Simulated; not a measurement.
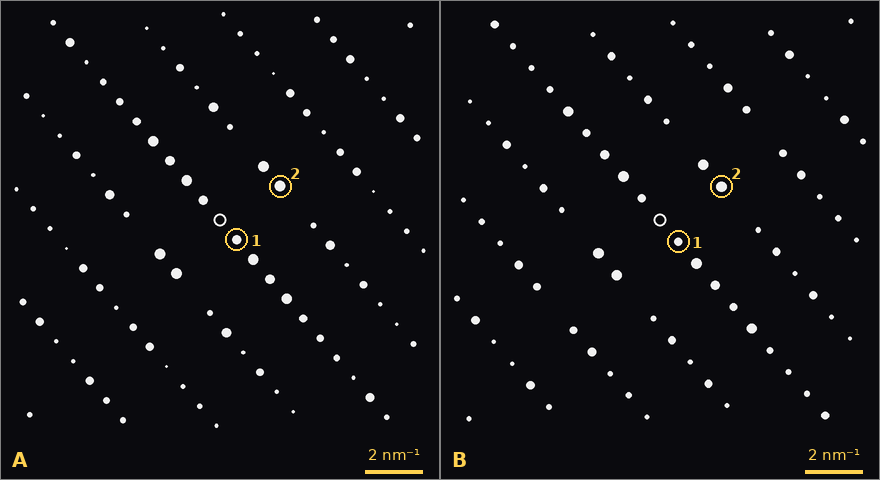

Kinematic electron diffraction patterns (200 kV, B = 0.5 Å², same scale) along [101] of the run's own cell, for the start and the end of one relaxation of Cs3C with the program, DFT PBE, scalar-relativistic, plane waves, PAW. k mesh 6×6×8. The start is a generated model structure, and the relaxation ends in the nearest stationary point of its symmetry, not necessarily the ground state. Spot 1 is 0 -1 0 and spot 2 is 1 -1 -1 in both.

Start structure:

```
CELL_PARAMETERS angstrom
11.43609 0.00000 0.00000
-5.71805 9.90395 0.00000
0.00000 0.00000 4.40339
ATOMIC_POSITIONS crystal
Cs 0.78371 0.56742 0.25000
Cs 0.21629 0.78371 0.75000
Cs 0.43258 0.21629 0.25000
Cs 0.21629 0.43258 0.75000
Cs 0.78371 0.21629 0.25000
Cs 0.56742 0.78371 0.75000
C 0.33333 0.66667 0.25000
C 0.66667 0.33333 0.75000
```

Q: Which pattern belongs to the start structure, and which to the relaxed one?

A: B is the start: its cell gives d(1) = 9.904 Å, d(2) = 4.024 Å and an angle of 78.3°. A is the relaxed structure, with d(1) = 10.905 Å (+10.1 %), d(2) = 4.082 Å (+1.4 %) and 79.2°.

Q: Name reflections whose intensity changes strongly on relaxation.

A: 0 4 0 goes from 29 to 86 % of the strongest spot; 2 3 -2 goes from 9.7 to 2.9 % of the strongest spot; 0 5 0 goes from 75 to 32 % of the strongest spot.

Q: What did the relaxation do to the structure and the energy?

A: The volume changed by +21.2 % to 75.56 Å³ an atom; with the mean shift removed, the atoms moved by up to 0.18 Å relative to the cell; the space group stayed P6_3/mmc (No. 194); the free energy fell by 11 meV an atom. Relaxed cell: a = 12.592 Å, b = 12.592 Å, c = 4.402 Å, α = 90.00°, β = 90.00°, γ = 120.00°.

Timing: the PBE cell relaxation behind this (8 atoms in its input) needed 11 min (wall time) on one thread of Intel Xeon 6975P-C (Granite Rapids), with a peak memory of 1.6 GiB. The command was `dft run input.yaml --threads 1 --pin off --max-ram 2560MiB --backend cpu --events-out ev --progress --plain --runs-dir out`. The host was shared with other jobs. The program was a development build.
